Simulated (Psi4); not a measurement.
# C2H3AlF2 (SMILES C=[CH][Al]([F])[F]): HSE06/def2-SVP

Aim: the vertical singlet–triplet gap of C2H3AlF2 at HSE06/def2-SVP, from 2 runs. 

The results are computed with Psi4 1.11.

## (1) The molecule

C2H3AlF2 has 8 atoms, charge 0, and is taken as a singlet. As SMILES, `C=[CH][Al]([F])[F]`. The coordinates come from a PBE0-D4/def2-TZVP relaxation.

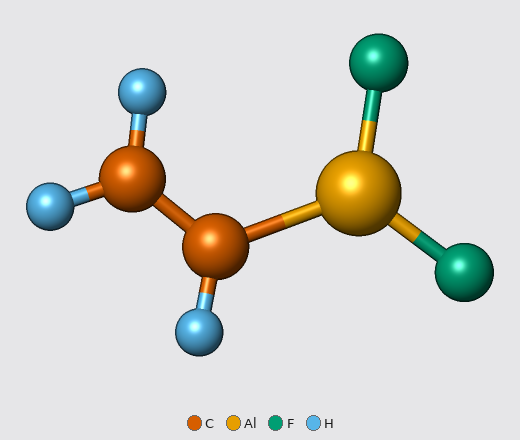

The structure, seen from a chosen angle (carbon orange, aluminium amber, fluorine teal, hydrogen blue).

## (2) The energy at HSE06/def2-SVP

The input, job.inp:

```
memory 2200 MB

molecule {
  0 1
  C      0.84149504     0.00245664     2.50161944
  C     -0.43123550    -1.07601006     0.60962565
  Al    -0.53025715     0.47507715    -2.66054541
  F     -2.06074634    -0.75948093    -5.06030862
  F      0.96300443     3.15546468    -3.13751228
  H      1.85438825     1.77388591     2.26464779
  H      0.93465854    -0.82921182     4.37962927
  H     -1.39726350    -2.85008494     0.99796437
  units au
  symmetry c1
  no_reorient
  no_com
}

set globals {
  puream true
  e_convergence 1e-09
  d_convergence 1e-08
  scf_type pk
  dft_radial_points 99
  dft_spherical_points 590
}

result, w = energy('hse06/def2-SVP', return_wfn=True)
oeprop(w, 'LOWDIN_CHARGES', 'QUADRUPOLE', 'MAYER_INDICES', title='HSE06')
print_variables()
```

Started as:

```console
psi4 -i job.inp -o job.out -n 1
```

job.out, cut to the lines that bear on the results:

```text
[...]
  Running in c1 symmetry.
[...]
  Nuclear repulsion =  202.225490676850569
[...]
  Multiplicity = 1
[...]
  Nalpha       = 23
  Nbeta        = 23
[...]
    Number of basis functions: 89
[...]
   @RKS iter   1:  -519.27403339170917   -5.94280e-01   9.47811e-03 DIIS/ADIIS
[...]
   @RKS iter  12:  -519.60555159286037    1.43245e-11   9.57384e-10 DIIS
[...]
    Orbital Energies [Eh]
    ---------------------
    Doubly Occupied:
       1A    -56.168596     2A    -24.720481     3A    -24.720452
       4A    -10.247662     5A    -10.225367     6A     -4.195662
       7A     -2.732401     8A     -2.728092     9A     -2.725041
      10A     -1.139324    11A     -1.130737    12A     -0.773642
      13A     -0.577150    14A     -0.483792    15A     -0.463666
      16A     -0.436239    17A     -0.424126    18A     -0.413997
      19A     -0.404314    20A     -0.397997    21A     -0.389794
      22A     -0.316246    23A     -0.297609
[...]
  @RKS Final Energy:  -519.60555159286037
   => Energetics <=
    Nuclear Repulsion Energy =            202.2254906768505691
    One-Electron Energy =               -1123.0479172287246001
    Two-Electron Energy =                 440.7738430817955759
    DFT Exchange-Correlation Energy =     -39.5569681227818961
    Empirical Dispersion Energy =           0.0000000000000000
    VV10 Nonlocal Energy =                  0.0000000000000000
    Total Energy =                       -519.6055515928603654
[...]
 Multipole Moments:
 ------------------------------------------------------------------------------------
     Multipole            Electronic (a.u.)      Nuclear  (a.u.)        Total (a.u.)
 ------------------------------------------------------------------------------------
 L = 1.  Multiply by 2.5417464519 to convert [e a0] to [Debye]
 Dipole X            :         13.0009264          -12.9196796            0.0812467
 Dipole Y            :        -19.7087859           19.3931253           -0.3156605
 Dipole Z            :         82.9128585          -82.0577665            0.8550921
 Magnitude           :                                                    0.9151093
 L = 2.  Multiply by 1.3450342976 to convert [e a0^2] to [Debye ang]
 Quadrupole XX       :        -86.5461937           61.8508769          -24.6953168
 Quadrupole XY       :        -49.2756934           47.4527952           -1.8228982
[...]
```

It took 47 s on 1 thread of AMD EPYC 7R43 (Zen 3), shared host; peak memory 1.2 GiB.

## (3) The triplet: energy and forces at UHSE06/def2-SVP

The input, c2h3alf2.inp:

```
memory 2.2 GB

molecule mol {
  0 3
  C      0.445300     0.001300     1.323800
  C     -0.228200    -0.569400     0.322600
  Al    -0.280600     0.251400    -1.407900
  F     -1.090500    -0.401900    -2.677800
  F      0.509600     1.669800    -1.660300
  H      0.981300     0.938700     1.198400
  H      0.494600    -0.438800     2.317600
  H     -0.739400    -1.508200     0.528100
  symmetry c1
  no_reorient
  no_com
}

set {
  reference            uks
  puream               true
  e_convergence        1e-09
  d_convergence        1e-08
  scf_type             pk
  dft_radial_points    99
  dft_spherical_points 590
  maxiter              100
}

energy_value, wavefunction = gradient("hse06/def2-SVP", return_wfn=True)
oeprop(wavefunction, "QUADRUPOLE", "MULLIKEN_CHARGES", "DIPOLE", title="HSE06")
```

Started as:

```console
psi4 -i c2h3alf2.inp -o c2h3alf2.out -n 1
```

c2h3alf2.out, cut to the lines that bear on the results:

```text
[...]
  Running in c1 symmetry.
[...]
  Nuclear repulsion =  202.225490550391129
[...]
  Multiplicity = 3
[...]
  Nalpha       = 24
  Nbeta        = 22
[...]
    Number of basis functions: 89
[...]
   @UKS iter   1:  -519.03179605075422   -3.52042e-01   9.76121e-03 ADIIS/DIIS
[...]
   @UKS iter  15:  -519.45637943372265    2.61480e-12   3.76575e-09 DIIS
[...]
   @S^2 Observed:                2.006423290E+00
[...]
  @UKS Final Energy:  -519.45637943372265
   => Energetics <=
    Nuclear Repulsion Energy =            202.2254905503911289
    One-Electron Energy =               -1122.8329817873468528
    Two-Electron Energy =                 440.7478511161176016
    DFT Exchange-Correlation Energy =     -39.5967393128845444
    Empirical Dispersion Energy =           0.0000000000000000
    VV10 Nonlocal Energy =                  0.0000000000000000
    Total Energy =                       -519.4563794337226454
  UHF NO Occupations:
  HONO-2 :   22  A 1.9983986
  HONO-1 :   23  A 1.0000000
[...]
  -Total Gradient:
     Atom            X                  Y                   Z
    ------   -----------------  -----------------  -----------------
       1       -0.090249181540    -0.072155835204    -0.142425531622
       2        0.085917360052     0.064113599273     0.144346978828
       3        0.005295944276     0.012107484664    -0.006685456963
       4        0.005331933174     0.004013575510     0.008903709684
       5       -0.005472223122    -0.009058971291     0.000299862292
       6       -0.002884184947    -0.003944368433    -0.001431804242
       7       -0.001509847887     0.000166562527    -0.005000016743
       8        0.003585590159     0.004798867470     0.001961522889
[...]
  Mulliken Charges: (a.u.)
   Center  Symbol    Alpha    Beta     Spin     Total
       1     C     3.56711  2.49687  1.07023 -0.06398
       2     C     3.65642  2.67189  0.98452 -0.32831
       3    AL     6.05365  5.95314  0.10051  0.99322
       4     F     4.70531  4.70035  0.00496 -0.40567
       5     F     4.70584  4.70100  0.00484 -0.40685
       6     H     0.43533  0.49363 -0.05830  0.07103
       7     H     0.43908  0.49821 -0.05913  0.06271
       8     H     0.43726  0.48490 -0.04764  0.07785
   Total alpha = 24.00000, Total beta = 22.00000, Total charge = -0.00000
[...]
```

It took 93 s on 1 thread of AMD EPYC 7R43 (Zen 3), shared host; peak memory 1.2 GiB.

## (4) Summary of results

At HSE06/def2-SVP:

```
                                        quantity          value
                           singlet: total energy  -519.60555 Eh
                          singlet: dipole moment         2.33 D
                            singlet: HOMO energy       -8.10 eV
                            singlet: LUMO energy       -1.59 eV
                          singlet: HOMO–LUMO gap        6.51 eV
                           triplet: total energy  -519.45638 Eh
                          triplet: dipole moment         2.76 D
     triplet: HOMO energy (highest over α and β)       -4.06 eV
                                   triplet: ⟨S²⟩          2.006
               triplet: largest force on an atom     9.431 eV/Å
vertical energy of the triplet above the singlet       4.059 eV
```

At this shape the triplet lies 4.06 eV (94 kcal/mol) above the singlet. With no_com the log's rotational constants are taken about the origin, not the centre of mass, so they aren't the molecule's.
